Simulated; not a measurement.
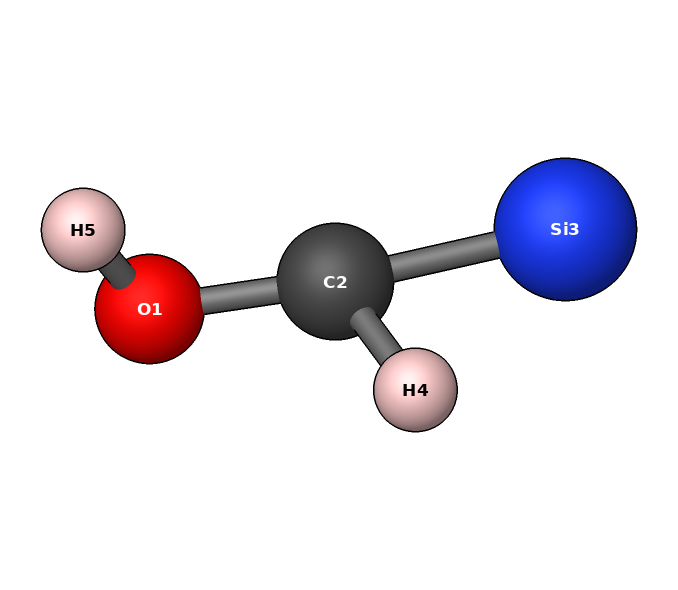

The questions are on Mulliken charges. The computed structure is the end point of a PBE0-D4/def2-TZVP optimisation. No frequency run is at hand to confirm it as a minimum. Properties computed with RKS PBE0-D4/def2-TZVP.

List the Mulliken charges.

```tsv
atom	value (e)
O1	−0.38
C2	−0.04
Si3	−0.04
H4	0.12
H5	0.35
```

Mulliken values depend strongly on the basis set and can even reverse the polarity of a bond.

Time and hardware: the PBE0-D4/def2-TZVP run behind this (5 atoms in its input) took 24 s (wall time) on 2 threads of Arm Neoverse V2. The host was shared, so the time is rough. The program was a development build.
